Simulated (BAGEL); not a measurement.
# B3LYP/6-31G(d) (density fitting with qzvpp-jkfit, spherical functions) run of B3PH6 (SMILES BP(B)B)

What is the energy change on altering one bond length of B3PH6 at B3LYP/6-31G* (density fitting with qzvpp-jkfit, spherical functions)? 

The calculation is run with BAGEL 1.2.2.

1 further run of the same task is left out (set aside as unsound or not needed). Runs told in other sessions of the task aren't counted.

**1. The structure to begin with**

B3PH6: 10 atoms, total charge 0, spin state singlet. As SMILES, `BP(B)B`. Geometry: relaxed at GFN2-xTB.

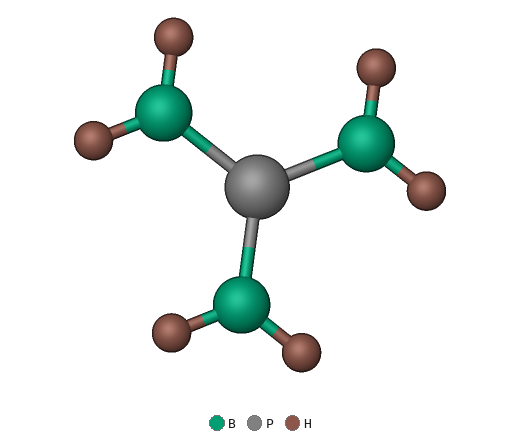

Viewed from a chosen angle; boron teal, phosphorus grey, hydrogen brown.

**2. The energy at B3LYP/6-31G(d) (density fitting with qzvpp-jkfit, spherical functions)**

File dft.json:

```json
{ "bagel": [

{
  "title": "molecule",
  "basis": "6-31gs.json",
  "df_basis": "qzvpp-jkfit",
  "angstrom": "true",
  "geometry": [
    { "atom": "B", "xyz": [   -1.723200,   -0.026900,   -0.590170 ] },
    { "atom": "P", "xyz": [    0.000460,   -0.001380,   -0.000500 ] },
    { "atom": "B", "xyz": [    1.269060,    0.914680,   -0.933440 ] },
    { "atom": "B", "xyz": [    0.453890,   -0.887210,    1.524840 ] },
    { "atom": "H", "xyz": [   -2.014710,    0.540090,   -1.570820 ] },
    { "atom": "H", "xyz": [   -2.539700,   -0.615390,    0.005320 ] },
    { "atom": "H", "xyz": [    2.376550,    0.934060,   -0.556470 ] },
    { "atom": "H", "xyz": [    0.978570,    1.482320,   -1.913510 ] },
    { "atom": "H", "xyz": [   -0.360010,   -1.472900,    2.126880 ] },
    { "atom": "H", "xyz": [    1.559090,   -0.867360,    1.907880 ] }
  ]
},
{ "title": "ks", "xc_func": "b3lyp" },
{ "title": "print", "file": "orbitals.molden", "orbitals": "true" }

]}
```

The basis set 6-31G* is read from a file made from the Basis Set Exchange's data (not shown).

Started as:

```bash
$ BAGEL_NUM_THREADS=1 BAGEL dft.json > dft.out
```

What it wrote:

```text
* using 1 threads per process

  ===============================================================
  ===============================================================

  *** Geometry ***

  { "atom" : "B", "xyz" : [     -3.256376,     -0.050834,     -1.115260 ] },
  { "atom" : "P", "xyz" : [      0.000869,     -0.002608,     -0.000945 ] },
  { "atom" : "B", "xyz" : [      2.398176,      1.728495,     -1.763946 ] },
  { "atom" : "B", "xyz" : [      0.857728,     -1.676584,      2.881530 ] },
  { "atom" : "H", "xyz" : [     -3.807250,      1.020622,     -2.968420 ] },
  { "atom" : "H", "xyz" : [     -4.799337,     -1.162919,      0.010053 ] },
  { "atom" : "H", "xyz" : [      4.491029,      1.765118,     -1.051576 ] },
  { "atom" : "H", "xyz" : [      1.849229,      2.801179,     -3.616010 ] },
  { "atom" : "H", "xyz" : [     -0.680320,     -2.783378,      4.019221 ] },
  { "atom" : "H", "xyz" : [      2.946253,     -1.639073,      3.605371 ] },

  Number of auxiliary basis functions:      461

  Since a DF basis is specified, we compute 2- and 3-index integrals:
    o Being stored without compression. Storage requirement is 0.019 GB

  Number of basis functions:       72
  Number of electrons      :       36

    * METHOD: MOLECULE                             0.52

  *** Kohn-Sham DFT ***

    * Removing 17904 points whose weight is below 1.00e-10
    * Grid points: 131156

  === Nuclear Repulsion ===
   120.5265896281

       - DIIS with orbital gradients will be used.

  === KS iteration (b3lyp / 6-31gs.json) ===
      0       -375.88188210          0.08091671           1.50
      1       -333.93670519          0.15443243           0.97
      2       -376.62634982          0.09432924           0.99
      3       -410.82198792          0.09430254           0.97
      4       -411.11359599          0.09634397           0.94
      5       -414.12558318          0.08361838           0.89
      6       -414.51376650          0.08478239           0.78
      7       -415.47719658          0.07903185           0.79
      8       -406.60869905          0.16378308           0.78
      9       -418.69831341          0.03913888           0.79
     10       -418.32594448          0.04419968           0.78
     11       -419.46526982          0.00560401           0.79
     12       -419.47238158          0.00385982           0.80
     13       -419.47871247          0.00103299           0.78
     14       -419.47918530          0.00009336           0.81
     15       -419.47918888          0.00004199           0.78
     16       -419.47918994          0.00000497           0.78
     17       -419.47918995          0.00000201           0.78
     18       -419.47918995          0.00000035           0.77
     19       -419.47918995          0.00000007           0.76
     20       -419.47918995          0.00000004           0.80
     21       -419.47918995          0.00000001           0.79
     22       -419.47918995          0.00000001           0.87
    * SCF iteration converged.

    * Permanent dipole moment:
           (    0.000651,    -0.001043,     0.000089) a.u.

    * METHOD: KS                                  21.63

    * METHOD: PRINT                                0.03

  ===============================================================
```

Wall time 23 s (1 thread of AMD EPYC, shared host); peak memory 0.43 GiB.

**3. The distorted shape**

File job.json:

```json
{ "bagel" : [

{
  "title" : "molecule",
  "basis" : "6-31gs.json",
  "df_basis" : "qzvpp-jkfit",
  "angstrom" : true,
  "geometry" : [
    { "atom" : "B", "xyz" : [      -2.055481,      -0.032715,      -0.703272 ] },
    { "atom" : "P", "xyz" : [      -0.331821,      -0.007195,      -0.113602 ] },
    { "atom" : "B", "xyz" : [       0.936779,       0.908865,      -1.046542 ] },
    { "atom" : "B", "xyz" : [       0.121609,      -0.893025,       1.411738 ] },
    { "atom" : "H", "xyz" : [      -2.346991,       0.534275,      -1.683922 ] },
    { "atom" : "H", "xyz" : [      -2.871981,      -0.621205,      -0.107782 ] },
    { "atom" : "H", "xyz" : [       2.376550,       0.934060,      -0.556470 ] },
    { "atom" : "H", "xyz" : [       0.646289,       1.476505,      -2.026612 ] },
    { "atom" : "H", "xyz" : [      -0.692291,      -1.478715,       2.013778 ] },
    { "atom" : "H", "xyz" : [       1.226809,      -0.873175,       1.794778 ] }
  ]
},

{
  "title" : "ks",
  "xc_func" : "b3lyp"
},

{
  "title" : "print",
  "file" : "orbitals.molden",
  "orbitals" : true
}

]}
```

The basis set 6-31G* is read from a file made from the Basis Set Exchange's data (not shown).

Started as:

```bash
$ BAGEL_NUM_THREADS=1 BAGEL job.json > job.out
```

What it wrote:

```text
* using 1 threads per process

  ===============================================================
  ===============================================================

  *** Geometry ***

  { "atom" : "B", "xyz" : [     -3.884296,     -0.061822,     -1.328991 ] },
  { "atom" : "P", "xyz" : [     -0.627051,     -0.013597,     -0.214677 ] },
  { "atom" : "B", "xyz" : [      1.770256,      1.717506,     -1.977678 ] },
  { "atom" : "B", "xyz" : [      0.229808,     -1.687573,      2.667798 ] },
  { "atom" : "H", "xyz" : [     -4.435170,      1.009633,     -3.182151 ] },
  { "atom" : "H", "xyz" : [     -5.427258,     -1.173907,     -0.203678 ] },
  { "atom" : "H", "xyz" : [      4.491029,      1.765118,     -1.051576 ] },
  { "atom" : "H", "xyz" : [      1.221309,      2.790190,     -3.829742 ] },
  { "atom" : "H", "xyz" : [     -1.308240,     -2.794366,      3.805489 ] },
  { "atom" : "H", "xyz" : [      2.318333,     -1.650062,      3.391639 ] },

  Number of auxiliary basis functions:      461

  Since a DF basis is specified, we compute 2- and 3-index integrals:
    o Being stored without compression. Storage requirement is 0.019 GB

  Number of basis functions:       72
  Number of electrons      :       36

    * METHOD: MOLECULE                             0.53

  *** Kohn-Sham DFT ***

    * Removing 17557 points whose weight is below 1.00e-10
    * Grid points: 131503

  === Nuclear Repulsion ===
   119.5733718208

       - DIIS with orbital gradients will be used.

  === KS iteration (b3lyp / 6-31gs.json) ===
      0       -375.94417234          0.08093644           1.36
      1       -333.61929861          0.15434717           0.89
      2       -376.65741998          0.09396774           0.85
      3       -409.95119373          0.08594665           0.82
      4       -410.90183465          0.09665143           0.84
      5       -413.95364646          0.08345585           0.82
      6       -414.60211969          0.08271323           0.78
      7       -415.74747359          0.07561608           0.79
      8       -401.33296355          0.18789052           0.79
      9       -418.83315647          0.03469095           0.80
     10       -418.65645729          0.03811675           0.79
     11       -419.43360580          0.00614086           0.78
     12       -419.43924848          0.00490534           0.76
     13       -419.44976244          0.00088241           0.77
     14       -419.45010550          0.00011215           0.75
     15       -419.45010994          0.00007178           0.76
     16       -419.45011280          0.00000715           0.75
     17       -419.45011282          0.00000191           0.88
     18       -419.45011282          0.00000094           0.83
     19       -419.45011282          0.00000021           0.77
     20       -419.45011282          0.00000008           0.79
     21       -419.45011282          0.00000001           0.80
    * SCF iteration converged.

    * Permanent dipole moment:
           (    0.204795,     0.039770,     0.012824) a.u.

    * METHOD: KS                                  20.01

    * METHOD: PRINT                                0.03

  ===============================================================
```

Run time: 21 s. Hardware: 1 thread of AMD EPYC, shared host; peak memory 0.44 GiB.

**4. Outcome**

At B3LYP/6-31G* (density fitting with qzvpp-jkfit, spherical functions):

```
                                                         quantity          value
                                        first shape: total energy  -419.47919 Eh
                                       first shape: dipole moment         0.00 D
                                         first shape: HOMO energy       -7.60 eV
                                         first shape: LUMO energy       -2.25 eV
                                       first shape: HOMO–LUMO gap        5.35 eV
                                    distorted shape: total energy  -419.45011 Eh
                                   distorted shape: dipole moment         0.53 D
                                     distorted shape: HOMO energy       -7.70 eV
                                     distorted shape: LUMO energy       -2.36 eV
                                   distorted shape: HOMO–LUMO gap        5.35 eV
energy change with the B3–H7 bond stretched from 1.170 to 1.521 Å       0.791 eV
```

**Reading.** With the B3–H7 bond stretched from 1.170 to 1.521 Å the energy rises by 0.79 eV (18.2 kcal/mol). The first shape isn't relaxed at this level, so the change isn't measured from a minimum.
